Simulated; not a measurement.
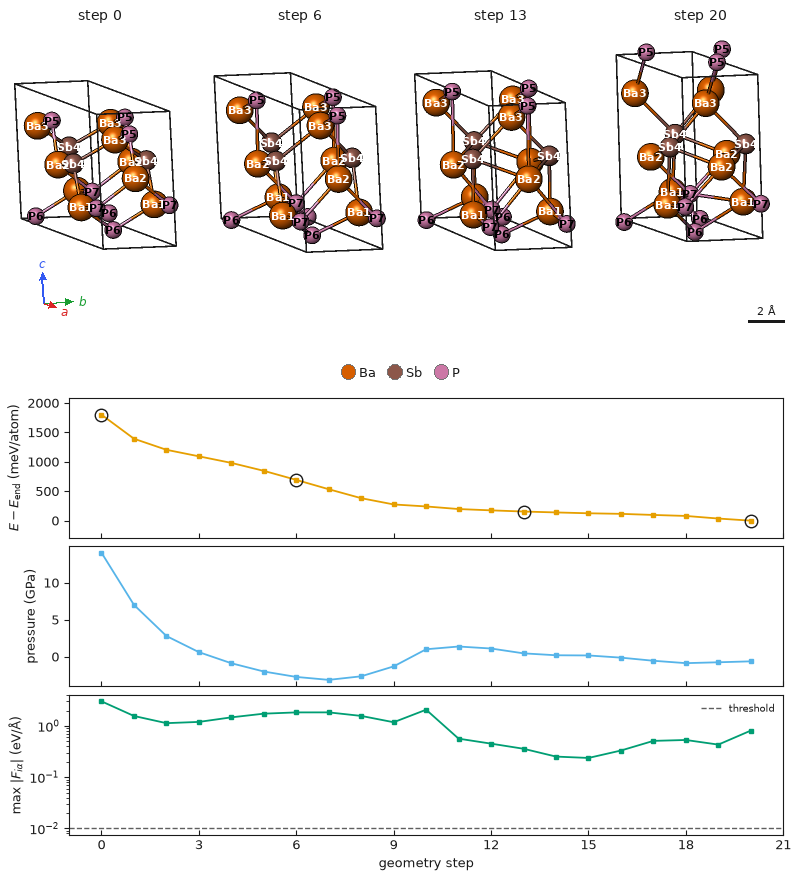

Frames of a relaxation of a crystal of Ba₃SbP₃ (built on the In3AsSe3-8 type type), marked on the history of the run. The picture is a ball-and-stick view of the conventional cell (2 times the calculation's cell), seen slightly off an axis. Lengths and directions refer to the drawn axes.

All numbers below come from an electronic-structure code, DFT, PBEsol, plane waves, PAW. Set-up: plane-wave cutoff 420 eV; k-point mesh 6 × 6 × 4; occupations fermi dirac; smearing width 0.03 eV; no spin polarisation; cell and atoms relaxed; force threshold 0.01 eV/Å; at most 120 steps.

**Describe the path.**

The run was cut off at its time limit before the relaxation converged, so the last structure is only a point on the way. The energy falls by 1801 meV per atom in 20 geometry steps. The largest force component goes from 3 to 0.81 eV/Å. Pressure: 14.06 GPa at the start and −0.63 GPa at the end. P5 moves most relative to the cell: 2.32 Å roughly along +c. By element the largest moves are P 2.32 Å, Sb 1.21 Å, Ba 0.74 Å. The drawn cell changes as follows: a 14.540 → 11.649 Å (−19.9 %), b 4.328 → 4.494 Å (+3.8 %), c 7.588 → 9.217 Å (+21.5 %), β 98.8° → 95.0°; the volume changes by +1.9 %. Among the contacts that change: Ba2–P5 2.610 → 5.882 Å, Ba1–P5 5.170 → 3.025 Å, P6–P7 4.144 → 2.209 Å, Ba2–P5 (another image) 5.132 → 3.349 Å. New bonds form, among them: Ba1–P5 (5.02 → 3.83 Å), Ba1–P5 (5.17 → 3.03 Å), Ba1–P7 (5.07 → 3.49 Å), Ba2–P5 (another periodic image) (5.13 → 3.35 Å). Bonds break, among them: Ba2–P5 (2.61 → 5.88 Å). Bond angles that change, for instance: Ba1–Sb4–Ba2 113.2° → 66.4°, Sb4–Ba1–P7 115.5° → 77.5°, Ba1–Sb4–Ba3 105.2° → 134.0°. The space group stays Cm (No. 8). From step 0 to 6: P5 moves most (1.15 Å), volume +14.8 %, energy −1108 meV per atom. From step 6 to 13: Sb4 moves most (0.75 Å), volume −11.7 %, energy −538 meV per atom. From step 13 to 20: P5 moves most (1.00 Å), volume +0.5 %, energy −155 meV per atom.

| step | E − E(0), meV/atom | largest force component, eV/Å | pressure, GPa | volume, Å³/atom |
| --- | --- | --- | --- | --- |
| 0 | 0.00 | 3.0224 | 14.06 | 33.706 |
| 1 | -408.28 | 1.5658 | 7.01 | 36.925 |
| 2 | -596.43 | 1.1341 | 2.80 | 39.199 |
| 3 | -707.31 | 1.1990 | 0.62 | 39.881 |
| 4 | -819.21 | 1.4719 | -0.88 | 39.793 |
| 5 | -953.83 | 1.7364 | -2.00 | 39.340 |
| 6 | -1108.12 | 1.8381 | -2.73 | 38.690 |
| 7 | -1266.64 | 1.8400 | -3.13 | 37.932 |
| 8 | -1418.94 | 1.5697 | -2.65 | 36.637 |
| 9 | -1525.26 | 1.1817 | -1.31 | 35.435 |
| 10 | -1559.23 | 2.0743 | 1.01 | 34.636 |
| 11 | -1603.45 | 0.5650 | 1.38 | 33.658 |
| 12 | -1625.75 | 0.4517 | 1.11 | 33.663 |
| 13 | -1645.76 | 0.3590 | 0.46 | 34.177 |
| 14 | -1660.93 | 0.2526 | 0.20 | 34.555 |
| 15 | -1675.41 | 0.2376 | 0.17 | 34.775 |
| 16 | -1685.09 | 0.3316 | -0.13 | 35.289 |
| 17 | -1703.83 | 0.5115 | -0.55 | 35.473 |
| 18 | -1720.63 | 0.5325 | -0.87 | 35.520 |
| 19 | -1764.79 | 0.4327 | -0.75 | 35.072 |
| 20 | -1800.78 | 0.8115 | -0.63 | 34.333 |

The PBEsol relaxation behind this (7 atoms in its input) was stopped at its time limit after 5.8 min of wall time on 4 threads of Arm Neoverse V1, with a peak memory of 0.8 GiB. The command was `dft run input.yaml --threads 4 --pin off --max-ram 4608MiB --backend cpu --events-out ev --progress --plain --runs-dir out`. The host was shared, and the program was a development build.
